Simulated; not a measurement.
GdNi: single-point calculation (part 1 of 2)

GdNi (4 atoms in the cell), computed with DFT, PBE, plane waves, PAW, Ueff = 6 eV on Gd f, spin-polarised.

The structure was built on a prototype by a generator; it need not be a known phase. Figures and captions count atoms from 1; the log counts them from 0 in places.

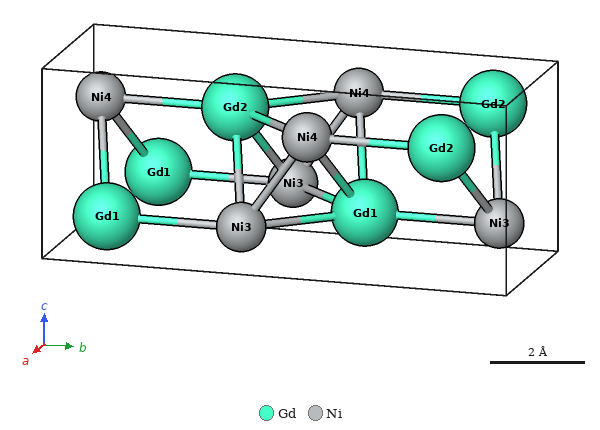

*The input geometry (ball-and-stick view of the cell 2 times as large as that of the calculation, set on its symmetry axes, seen slightly off an axis; atoms are numbered from 1 in the order of the input).*

Near neighbours in the crystal (not all of them lie inside the picture): Gd has 7 Ni at 2.89 to 3.00 Å; Ni has 7 Gd at 2.89 to 3.00 Å and 2 Ni at 2.56 Å.

**The input**
```yaml
crystal:
  lattice:
    - [1.891822309986, -5.184804747222, 0.0]
    - [1.891822309986, 5.184804747222, 0.0]
    - [0.0, 0.0, 4.203439483749]
  atoms:
    - { symbol: Gd, position: [0.8604710157171, 0.1395289842829, 0.25], spin: 7.0 }
    - { symbol: Gd, position: [0.1395289842829, 0.8604710157171, 0.75], spin: 7.0 }
    - { symbol: Ni, position: [0.5708918102514, 0.4291081897486, 0.25], spin: -0.8 }
    - { symbol: Ni, position: [0.4291081897486, 0.5708918102514, 0.75], spin: -0.8 }
basis:
  ecutwfc: 420
  ecutrho_ratio: 4
kpoints:
  mp_grid: { grid: [8, 8, 8] }
hamiltonian:
  xc: pbe
  hubbard: { sites: [{ species: Gd, l: f, u_eff: 6.0 }] }
scf:
  occupations: { method: tetrahedron_uncorrected }
output:
  forces: true
  stress: true
  write_density: true
  write_potential: true
  elf: true
  volumetric_format: npy
magnetization:
  spin_polarized: true
accuracy: medium
```

Machine: 4 threads of AMD EPYC (Zen 3), 16 GiB of memory available, shared host.

Launched with:
```bash
dft run input.yaml --threads 4 --pin off --max-ram 6144MiB --backend cpu --events-out ev --progress --plain --runs-dir out
```

**Output**
```
Gd: projections on atomic orbitals take those of the free atom [Kr 4d10] 4f7 5s2 5p6 5d1 6s2, of charge +0.00 (hamiltonian.pseudopotentials.projection_atoms); the dataset's partial waves leave at most 2.5e-4 of an orbital's norm unspanned inside its sphere
Ni: projections on atomic orbitals take those of the free atom [Ne] 3s2 3p6 3d8 4s2, of charge +0.00 (hamiltonian.pseudopotentials.projection_atoms); the dataset's partial waves leave at most 1.6e-6 of an orbital's norm unspanned inside its sphere
Engine: dft, x86_64-unknown-linux-gnu
Pseudopotentials: kind: paw
Pseudopotential: Gd, paw, valence charge 18, recommended cutoff 420 eV (normal), Gd.paw
Pseudopotential: Ni, paw, valence charge 18, recommended cutoff 420 eV (normal), Ni.paw
Functional definition: PBE
  parameter kappa = 0.804
  parameter beta = 0.06672455060314922
  exchange = pbe_x(kappa = kappa, mu = beta*pi^2/3)
  correlation = pbe_c(beta = beta)
Crystal: 4 atoms, lattice volume = 82.461 Å³
Basis set: ecut = 420 eV, 1625 PW (Γ), exchange–correlation on 80×80×60 points (8 copies of the dense FFT grid, shifted against one another)
Bands: 53, of which v1, the nominal top of the filled ones, is band 36 counted from 1 (35 counted from 0)
Symmetry: 8 space group operations
Space group: Cmcm (ITA 63), of the structure as read, at distance tolerance 4.4e-5 Å
Magnetic group: BNS 63.457 (UNI 555), of the structure as read, at distance tolerance 4.4e-5 Å
k-points: 105 of 512
Non-local potential: Gd, projectors of the file, l = 0: 3, l = 1: 2, l = 2: 2, l = 3: 3
Non-local potential: Ni, projectors of the file, l = 0: 3, l = 1: 2, l = 2: 3, l = 3: 1
PAW form: soft (Blöchl's): semilocal exchange-correlation on the pseudo side does not see the compensation charge
PAW one-centre angular grid: Gd, 590 points (default); XC on 64 Gauss nodes
PAW one-centre angular grid: Ni, 590 points (default); XC on 64 Gauss nodes
Initial density: superposition of atomic densities (chi_scale 0.1, normalization cell)
Starting moments: Σ|m| = 15.6 μB on 4 of 4 sites
Initial wavefunctions: pseudopotential atomic-orbital guess
Functional: x = pbe(κ = 0.804, μ = 0.2195149727645171), c = pbe(β = 0.06672455060314922)
SCF iter   1: F=—  HF=-30344.020160 eV  |F-HF|=—  |Δ(HF+E_count)|=         —  Δρ=2.73e-1 (↑2.47e-1 ↓2.73e-1)  dr2=3.26e1  dr2_m=4.47e1  M=15.069 μB ∫|m|=15.636 μB  β_m=0.30  ethr=3.10e-3  ⟨swp⟩=5.7  Hψ=35514  notcnv=0  defer=57
preconditioner: auto → Kerker (q_TF=auto, 2.667 Å⁻¹)  [metal: no gap  n_scr=26 (ndim 8)  ℏωp=29.5 eV  f_vac=0.000]
spin=Collinear: Kerker preconditioning applied to the charge; magnetization (m = ρ↑ − ρ↓) channel mixes plain (no charge-response kernel on spin).
SCF iter   2: F=—  HF=-30343.546746 eV  |F-HF|=—  |Δ(HF+E_count)|=   4.73e-1  Δρ=1.97e-1 (↑1.63e-1 ↓1.97e-1)  dr2=3.59e0  dr2_m=2.34e1  M=14.936 μB ∫|m|=16.264 μB  β_m=0.30  ethr=3.10e-3  ⟨swp⟩=3.7  Hψ=26124  notcnv=0  defer=882
SCF iter   3: F=—  HF=-30344.471346 eV  |F-HF|=—  |Δ(HF+E_count)|=   9.25e-1  Δρ=1.37e-1 (↑1.23e-1 ↓1.37e-1)  dr2=5.11e0  dr2_m=1.22e1  M=14.960 μB ∫|m|=15.800 μB  β_m=0.30  ethr=3.10e-3  ⟨swp⟩=2.6  Hψ=21053  notcnv=0  defer=865
SCF iter   4: F=—  HF=-30344.450593 eV  |F-HF|=—  |Δ(HF+E_count)|=   2.08e-2  Δρ=1.00e-1 (↑9.71e-2 ↓1.00e-1)  dr2=2.27e0  dr2_m=6.55e0  M=14.905 μB ∫|m|=16.191 μB  β_m=0.30  ethr=3.10e-3  ⟨swp⟩=3.6  Hψ=21116  notcnv=0  defer=877
SCF iter   5: F=—  HF=-30344.699430 eV  |F-HF|=—  |Δ(HF+E_count)|=   2.49e-1  Δρ=6.78e-2 (↑6.78e-2 ↓6.65e-2)  dr2=3.33e-2  dr2_m=3.40e0  M=14.920 μB ∫|m|=15.934 μB  β_m=0.30  ethr=3.10e-3  ⟨swp⟩=2.9  Hψ=18151  notcnv=0  defer=833
SCF iter   6: F=—  HF=-30345.009274 eV  |F-HF|=—  |Δ(HF+E_count)|=   3.10e-1  Δρ=5.21e-2 (↑5.21e-2 ↓5.11e-2)  dr2=1.24e0  dr2_m=1.74e0  M=14.862 μB ∫|m|=15.996 μB  β_m=0.30  ethr=4.62e-5  ⟨swp⟩=4.1  Hψ=26941  notcnv=0  defer=832
SCF iter   7: F=—  HF=-30345.000019 eV  |F-HF|=—  |Δ(HF+E_count)|=   9.26e-3  Δρ=3.64e-2 (↑3.64e-2 ↓3.37e-2)  dr2=1.26e-2  dr2_m=9.24e-1  M=14.862 μB ∫|m|=15.768 μB  β_m=0.30  ethr=4.62e-5  ⟨swp⟩=3.1  Hψ=23094  notcnv=0  defer=845
SCF iter   8: F=—  HF=-30345.060725 eV  |F-HF|=—  |Δ(HF+E_count)|=   6.07e-2  Δρ=2.84e-2 (↑2.84e-2 ↓2.39e-2)  dr2=9.98e-2  dr2_m=4.91e-1  M=14.851 μB ∫|m|=15.668 μB  β_m=0.30  ethr=1.75e-5  ⟨swp⟩=2.9  Hψ=20141  notcnv=0  defer=845
Mixer restart at iter 8: flushing history
spin-set hold released at iteration 8 (site moments contracting): the magnetisation degrees of freedom join the quasi-Newton model from the next iteration; the mixer history was flushed
SCF iter   9: F=—  HF=-30345.097348 eV  |F-HF|=—  |Δ(HF+E_count)|=   3.66e-2  Δρ=1.83e-2 (↑1.83e-2 ↓1.82e-2)  dr2=4.67e-3  dr2_m=2.50e-1  M=14.830 μB ∫|m|=15.640 μB  β_m=0.60  ethr=1.75e-5  ⟨swp⟩=3.1  Hψ=22689  notcnv=0  defer=845
SCF iter  10: F=—  HF=-30345.421458 eV  |F-HF|=—  |Δ(HF+E_count)|=   3.24e-1  Δρ=4.42e-2 (↑4.42e-2 ↓2.93e-2)  dr2=3.29e0  dr2_m=5.00e-2  M=14.820 μB ∫|m|=15.319 μB  β_m=0.31  ethr=6.49e-6  ⟨swp⟩=5.3  Hψ=36151  notcnv=0  defer=845  recentre
SCF iter  11: F=—  HF=-30345.133804 eV  |F-HF|=—  |Δ(HF+E_count)|=   2.88e-1  Δρ=5.74e-3 (↑5.74e-3 ↓4.89e-3)  dr2=2.32e-3  dr2_m=2.11e-2  M=14.800 μB ∫|m|=15.469 μB  β_m=0.70  ethr=6.49e-6  ⟨swp⟩=5.0  Hψ=33524  notcnv=0  defer=897
SCF iter  12: F=—  HF=-30345.138748 eV  |F-HF|=—  |Δ(HF+E_count)|=   4.94e-3  Δρ=1.48e-3 (↑1.44e-3 ↓1.48e-3)  dr2=1.14e-5  dr2_m=1.60e-3  M=14.778 μB ∫|m|=15.350 μB  β_m=0.85  ethr=3.22e-6  ⟨swp⟩=3.5  Hψ=22756  notcnv=0  defer=897
SCF iter  13: F=—  HF=-30345.140197 eV  |F-HF|=—  |Δ(HF+E_count)|=   1.45e-3  Δρ=1.90e-3 (↑1.82e-3 ↓1.90e-3)  dr2=9.11e-3  dr2_m=1.31e-5  M=14.763 μB ∫|m|=15.281 μB  β_m=0.85  ethr=1.59e-8  ⟨swp⟩=5.0  Hψ=36645  notcnv=0  defer=897
SCF iter  14: F=—  HF=-30345.139475 eV  |F-HF|=—  |Δ(HF+E_count)|=   7.22e-4  Δρ=2.15e-4 (↑2.15e-4 ↓6.52e-5)  dr2=3.12e-5  dr2_m=7.34e-6  M=14.762 μB ∫|m|=15.264 μB  β_m=0.75  ethr=1.59e-8  ⟨swp⟩=4.7  Hψ=32439  notcnv=0  defer=897
SCF iter  15: F=—  HF=-30345.139476 eV  |F-HF|=—  |Δ(HF+E_count)|=   1.64e-6  Δρ=3.50e-4 (↑3.50e-4 ↓2.67e-4)  dr2=2.33e-4  dr2_m=1.68e-6  M=14.761 μB ∫|m|=15.260 μB  β_m=0.87  ethr=1.59e-8  ⟨swp⟩=3.9  Hψ=28079  notcnv=0  defer=897
SCF iter  16: F=—  HF=-30345.139466 eV  |F-HF|=—  |Δ(HF+E_count)|=   1.06e-5  Δρ=9.59e-5 (↑7.39e-5 ↓9.59e-5)  dr2=2.31e-5  dr2_m=1.16e-7  M=14.761 μB ∫|m|=15.261 μB  β_m=0.94  ethr=1.59e-8  ⟨swp⟩=3.3  Hψ=22949  notcnv=0  defer=897
SCF iter  17: F=—  HF=-30345.139465 eV  |F-HF|=—  |Δ(HF+E_count)|=   8.66e-7  Δρ=4.85e-5 (↑4.83e-5 ↓4.85e-5)  dr2=7.00e-6  dr2_m=3.45e-9  M=14.761 μB ∫|m|=15.259 μB  β_m=0.97  ethr=1.59e-8  ⟨swp⟩=2.0  Hψ=11606  notcnv=0  defer=897
SCF iter  18: F=-30345.139465 eV  HF=-30345.139465 eV  |F-HF|=2.31e-8  |Δ(HF+E_count)|=   4.22e-7  Δρ=3.28e-6 (↑1.95e-6 ↓3.28e-6)  dr2=2.14e-8  dr2_m=6.73e-10  M=14.761 μB ∫|m|=15.259 μB  ethr=1.39e-10  ⟨swp⟩=13.9  Hψ=82271  notcnv=0
SCF 1 converged in 18 iterations: F = -30345.139465 eV  dr2 = 2.14e-8
  greatest PAW one-centre occupation: 1.001 electrons in one spin orbital (limit 2), on the Ni atom at site 3 (counted from 0), in its partial waves of l = 1
```

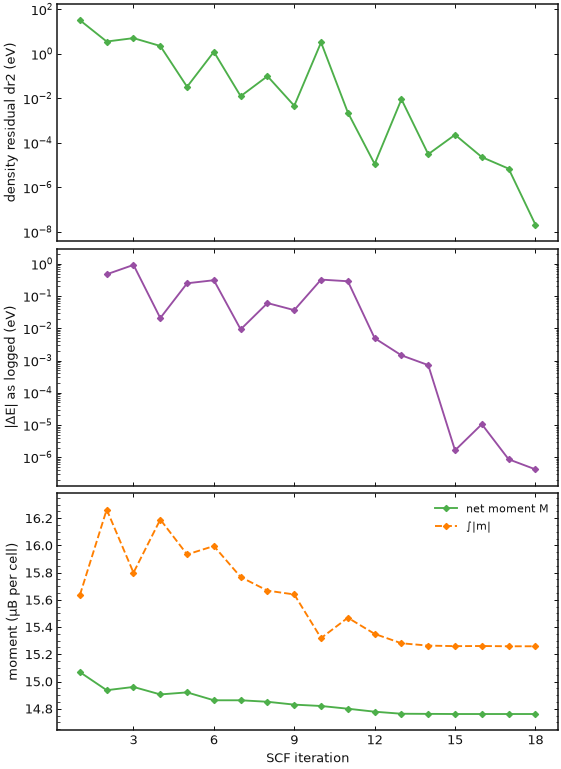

*Convergence of the self-consistent field: density residual dr2, size of the energy change and magnetic moment against the SCF iteration.*

The residual falls unevenly and jumps up by a factor of two or more 5 times on the way down. The net moment goes from 15.1 to 14.8 μB per cell.

```
SCF converged after 18 iterations
Magnetization: 14.7606 μB (43.3803 up, 28.6197 down)
Absolute magnetization: 15.2588 μB (∫|ρ↑−ρ↓|, with the PAW one-centre terms)
Spin contamination: 0.0872 ħ² per cell (⟨S²⟩ above its minimum at these occupations)
Per-site moments (μB) at R_I (Å): [(7.135410917903714, 1.1912636330909796), (7.135410917903713, 1.1912636330909796), (-0.10780587795709616, 1.0580310447338572), (-0.10780587795709475, 1.0580310447338572)]
Free energy (F): -30345.139465 eV
Harris-Foulkes:  -30345.139465 eV  (|F-HF|=2.31e-8)
Internal energy: -30345.138517 eV  (E = F + TS)
E sigma→0 (E₀):  -30345.139465 eV
Entropy (-TS):   -0.000947 eV (-0.237 meV/atom)
Fermi energy:    14.701451 eV
--- Per-component energies (eV) ---
  E_band       = -704.234770
  E_kinetic    = 1380.592644
  E_local      = -12530.368246  (includes V_loc(G=0)·N_el)
  E_nonlocal   = 1845.865031
  E_hartree    = 5317.080660
  E_xc         = -638.453386
  E_vxc        = -727.381845  (∫ρ·V_xc dr)
  E_hubbard    = 0.149211  (on-site DFT+U / exact-exchange correction)
  E_vhub       = -41.808303  (the Hubbard potential's part of the band-sum identity)
  E_paw        = -16160.422338  (= ΣΔE_a)
  E_vpaw       = -1265.312550  (= ΣTr[D̂ρ^β])
  E_aug_tail   = 0.001033  (compensation charges beyond the density's cutoff)
  E_ewald      = -9559.583125
  E_smearing   = -0.000947  (= −TS)
  E_closure    = 0.000000  (closes the sum)
  Σ components = -30345.139465   (vs F -30345.139465, Δ=0.00e0)
--- Forces (eV/Å), atoms counted from 1 ---
  atom   1  Gd     0.00000000     0.03846024     0.00000000
  atom   2  Gd     0.00000000    -0.03846024     0.00000000
  atom   3  Ni     0.00000000     0.02410260     0.00000000
  atom   4  Ni     0.00000000    -0.02410260     0.00000000
  max |Σ_I F_I| component: 3.47e-18 eV/Å
--- Stress (GPa, compression-positive) ---
        0.906465       0.000000       0.000000
        0.000000       0.993861       0.000000
        0.000000       0.000000       0.897781
  P = ⅓ Tr σ = 0.9327 GPa (9.327 kbar)
--- Band table (eV; the first three rows and the last of 210) ---
  k-point 0 ↑: bands = ["-88.1238", "-88.1162", "-48.5547", "-48.5479", "-48.5254", "-48.5217", "-48.5139", "-48.5009", "-30.4759", "-30.4156", "-8.1193", "-7.9543", "-7.7622", "-7.6703", "-7.6637", "-7.6382", "6.7895", "6.8109", "6.8118", "6.8150", "6.8201", "6.8221", "6.8344", "6.8451", "6.8571", "6.8608", "6.8628", "6.8683", "6.8753", "6.8800", "8.2717", "11.3359", "11.7787", "12.0957", "12.2235", "12.4834", "12.9505", "13.3128", "13.3963", "13.4161", "13.4725", "13.6774", "15.4804", "15.5411", "15.5627", "16.4252", "16.6154", "16.8653", "17.8045", "18.1361", "18.9182", "19.3567", "19.7829"]
```

Run time: the run behind this (4 atoms in its input) took 24 s (wall time) on 4 threads of AMD EPYC 7R43 (Zen 3). The machine was shared, so the time is rough. The program was a development build.
